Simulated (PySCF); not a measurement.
## CH$_{6}$BF$_{2}$OP: NMR shielding calculation

CH$_{6}$BF$_{2}$OP, SMILES FC(F)O[BH2-][PH3+], computed with GIAO B3LYP/pcSseg-1 NMR shielding, non-relativistic, gas phase (PySCF 2.14.0).

The geometry comes from this level: GFN2-xTB. It belongs to a series of runs on one base structure; here: B3LYP/pcSseg-1; conv 1e-11. Figures and captions count atoms from 1; the log counts them from 0 in places.

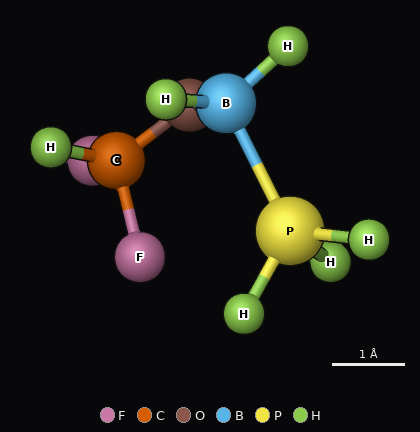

Figure 1. The structure (ball-and-stick view, seen at a tilt). Bond lengths as drawn: B–H 1.18 to 1.19 Å, B–O 1.48 Å, B–P 2.00 Å, C–F 1.34 to 1.42 Å, C–H 1.11 Å, C–O 1.30 Å and H–P 1.38 Å.

### Results in brief

```json
{"quantity": "outcome", "value": "converged"}
{"quantity": "total energy", "value": "−682.832106 hartree"}
{"quantity": "HOMO", "value": "−8.06 eV"}
{"quantity": "LUMO", "value": "−0.01 eV"}
{"quantity": "dipole moment", "value": "4.21 D"}
{"quantity": "isotropic shielding, F", "value": "238.5 to 255.2 ppm"}
{"quantity": "isotropic shielding, C", "value": "50.5 ppm"}
{"quantity": "isotropic shielding, O", "value": "215.3 ppm"}
{"quantity": "isotropic shielding, B", "value": "115.1 ppm"}
{"quantity": "isotropic shielding, P", "value": "470.8 ppm"}
{"quantity": "hardware", "value": "1 CPU thread, shared host"}
{"quantity": "wall time", "value": "12 s"}
{"quantity": "peak memory", "value": "0.75 GiB"}
```

### Remarks

Settings chosen away from the usual ones: B3LYP/pcSseg-1; conv 1e-11.

### Input file
```
{"job": {"kind": "nmr", "xc": "B3LYP", "basis": "pcSseg-1", "pop": false, "scf": {"conv": 1e-11}}, "charge": 0, "multiplicity": 1}
F     -1.015120    -1.115863     0.656912
C     -1.675310    -0.133028    -0.122188
F     -2.675416    -0.810659    -0.711861
O     -0.862977     0.375394    -1.004973
B      0.325005     1.078411    -0.478652
P      1.461523    -0.431709     0.187167
H     -2.116683     0.559914     0.621490
H      0.103059     1.794660     0.445912
H      0.920386     1.551687    -1.382115
H      2.839757    -0.304707     0.144544
H      1.338313    -1.578296    -0.562308
H      1.358661    -0.986489     1.444823
```

The first line tells a small driver script what to run in PySCF; the rest is the geometry in Å.

Launched with:
```bash
OMP_NUM_THREADS=1 python <driver script> task.json out
```

### Output
```
final grid: 100992 points
cycle   1  E = -682.6699104693  dE =  7.658e-01  |g| = 9.712e-01  |ddm| = 2.872e+00
cycle   2  E = -682.4439496457  dE =  2.260e-01  |g| = 1.532e+00  |ddm| = 1.735e+00
cycle   3  E = -682.8300431778  dE = -3.861e-01  |g| = 1.055e-01  |ddm| = 1.137e+00
cycle   4  E = -682.8312903869  dE = -1.247e-03  |g| = 7.242e-02  |ddm| = 1.204e-01
cycle   5  E = -682.8320746063  dE = -7.842e-04  |g| = 1.150e-02  |ddm| = 4.930e-02
cycle   6  E = -682.8321034097  dE = -2.880e-05  |g| = 3.457e-03  |ddm| = 1.470e-02
cycle   7  E = -682.8321060790  dE = -2.669e-06  |g| = 8.317e-04  |ddm| = 3.263e-03
cycle   8  E = -682.8321061793  dE = -1.004e-07  |g| = 2.922e-04  |ddm| = 6.856e-04
cycle   9  E = -682.8321061917  dE = -1.235e-08  |g| = 6.938e-05  |ddm| = 2.070e-04
cycle  10  E = -682.8321061926  dE = -9.327e-10  |g| = 1.690e-05  |ddm| = 6.901e-05
cycle  11  E = -682.8321061927  dE = -5.662e-11  |g| = 5.507e-06  |ddm| = 1.990e-05
cycle  12  E = -682.8321061927  dE = -5.912e-12  |g| = 1.050e-06  |ddm| = 4.262e-06
converged SCF energy = -682.8321061927

GIAO shielding tensors (ppm)
atom      isotropic    diamagn.    paramagn.     s11        s22        s33       span
  0 F      238.478     480.491    -242.012    163.143    213.706    338.586    175.444
  1 C       50.462     235.209    -184.747     26.163     51.339     73.884     47.720
  2 F      255.217     470.283    -215.066    160.027    263.217    342.406    182.379
  3 O      215.270     397.477    -182.207    144.857    231.549    269.404    124.547
  4 B      115.148     187.976     -72.828    101.466    106.501    137.476     36.010
  5 P      470.848     967.915    -497.067    433.340    465.484    513.719     80.379
  6 H       25.230      27.258      -2.027     22.290     23.659     29.743      7.453
  7 H       28.729      29.726      -0.997     25.084     28.749     32.354      7.270
  8 H       28.508      29.185      -0.677     25.021     28.668     31.834      6.812
  9 H       28.363      29.370      -1.008     23.959     24.819     36.310     12.351
 10 H       28.232      30.762      -2.530     24.189     26.584     33.922      9.733
 11 H       28.148      30.540      -2.391     23.783     26.476     34.186     10.403
```

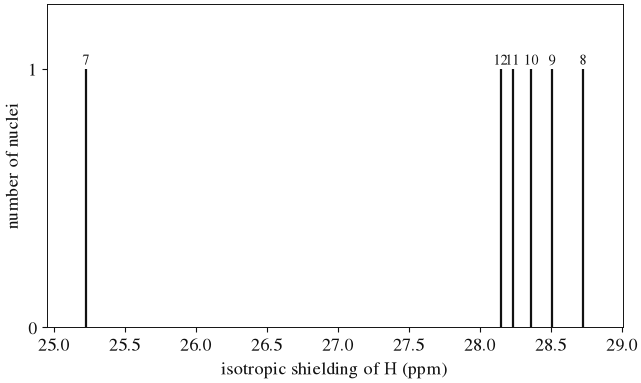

Figure 2. Isotropic shieldings of the hydrogen nuclei in this fixed geometry, labelled by atom number; shielding grows to the right, so chemical shift grows to the left. The least shielded is H7 (25.2 ppm), the most shielded H8 (28.7 ppm).

Hardware used: one thread of Arm Neoverse V1. The machine was shared with other jobs.
